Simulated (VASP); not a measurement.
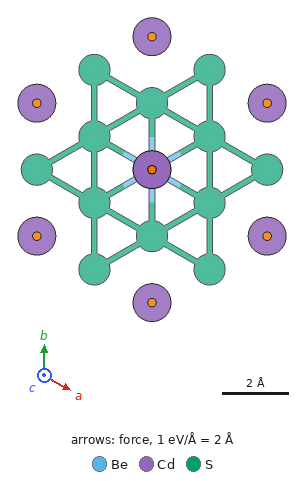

Starting geometry of a crystal of BeCd₂S₃ (a generated structure, set up in P6/mmm) with the computed forces as orange arrows. The picture is a ball-and-stick view of the atoms within 5.0 Å of the atom that moves most (axes of the cell of the calculation), seen along the c axis.

The run lets cell and atoms move.

Computed with Kohn-Sham DFT of a periodic cell, PBE, VASP PAW PBE potentials, recommended (VASP 6.6.1).

The input:
```
SYSTEM = BeCd2S3
  PREC = Normal
  ENCUT = 520
  EDIFF = 1E-4
  ISMEAR = 0
  SIGMA = 0.15
  LREAL = .FALSE.
  LASPH = .TRUE.
  NELM = 60
  ALGO = Fast
  ISIF = 3
  LWAVE = .FALSE.
  LCHARG = .FALSE.
  GGA = PE
  IBRION = 2
  NSW = 24
  EDIFFG = -0.08
```

Command:
```bash
cat potpaw_PBE.64/Be/POTCAR potpaw_PBE.64/Cd/POTCAR potpaw_PBE.64/S/POTCAR > POTCAR
mpirun -np 1 vasp_std > vasp.out
```

Is this structure relaxed? If not, where do the atoms go?

Answer. It isn't relaxed: the largest force vector, on Cd atoms, is 0.36 eV/Å. The atoms end up moving mostly along the starting forces (cosine between the two patterns 1.00). After 17 geometry steps the energy has fallen by 6.017 eV per cell of the calculation. Largest force component: 0.36 eV/Å at the start, 0.052 eV/Å at the end. Pressure: 26.20 GPa at the start and 0.10 GPa at the end. The largest moves relative to the cell, 0.22 Å, are those of Cd atoms. S and Be stay in place. Cell: a = b 4.065 → 4.991 Å (+22.8 %), c 9.654 → 8.026 Å (−16.9 %). Volume +25.3 %. Some distances before and after: Be–S 2.032 → 2.496 Å, S–S 2.032 → 2.496 Å, Cd–S 3.912 → 3.574 Å. The space group stays P6/mmm (No. 191). The volume changes by over a tenth within one run on a fixed set of plane waves, so the end point should be relaxed again from the new cell.

Limits of the set-up: without a dispersion correction the spacing of layers or molecules that only dispersion holds together is unreliable.

Run time: the PBE cell relaxation behind this (6 atoms in its input) took 1.9 min on one MPI rank of Intel Xeon Platinum 8488C (Sapphire Rapids). The host was shared with other jobs.
